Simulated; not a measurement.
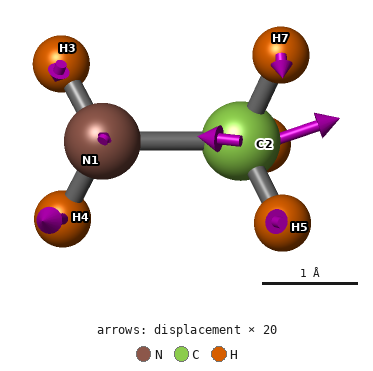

A relaxation of CH$_{5}$N. The starting structure is drawn; purple arrows show the displacements, magnified 20 times. The two geometries are superimposed by the best rigid fit.

The picture is a ball-and-stick view, seen face on.

It is one of the separated products of a reaction.

Level of theory: RKS PBE0-D4/def2-TZVP.

The input:
```yaml
crystal:
  periodic: [false, false, false]
  atoms:
    - {symbol: N, position_ang: [0.039509, -0.552260, -0.702533]}
    - {symbol: C, position_ang: [1.231030, -1.226233, -0.146254]}
    - {symbol: H, position_ang: [0.317864, 0.169233, -1.364009]}
    - {symbol: H, position_ang: [-0.520965, -1.223168, -1.221012]}
    - {symbol: H, position_ang: [0.904026, -1.969870, 0.579227]}
    - {symbol: H, position_ang: [1.821357, -1.709730, -0.926427]}
    - {symbol: H, position_ang: [1.840758, -0.482472, 0.365647]}
basis:
  gaussian: {orbitals: def2-TZVP}
hamiltonian: {xc: pbe0, dispersion: d4}
relax: {f_tol: 0.005, max_steps: 200}
```

Command:
```bash
dft run in.yaml --threads 8 --pin off --events-out ev --progress --plain --max-ram 19148MiB
```

Q: What did the optimiser do to the structure, and how much energy did it gain?

A: After 5 geometry steps the energy has fallen by 0.51 kcal/mol. The largest force component goes from 0.8 to 0.0042 eV/Å. H6 moves most after the best rigid fit: 0.043 Å. By element the largest moves are H 0.043 Å, C 0.025 Å, N 0.006 Å. Near-neighbour distances that change, for instance: N1–C2 1.478 → 1.453 Å, C2–H6 1.091 → 1.100 Å, N1–H3 1.018 → 1.012 Å. Among the angles between lasting bonds that change: N1–C2–H6 111.7° → 115.4°.

Timing: the PBE0-D4/def2-TZVP relaxation behind this (7 atoms in its input) took 2.2 s of wall time on 8 threads of Arm Neoverse V1. The host was shared with other jobs. The program was a development build.
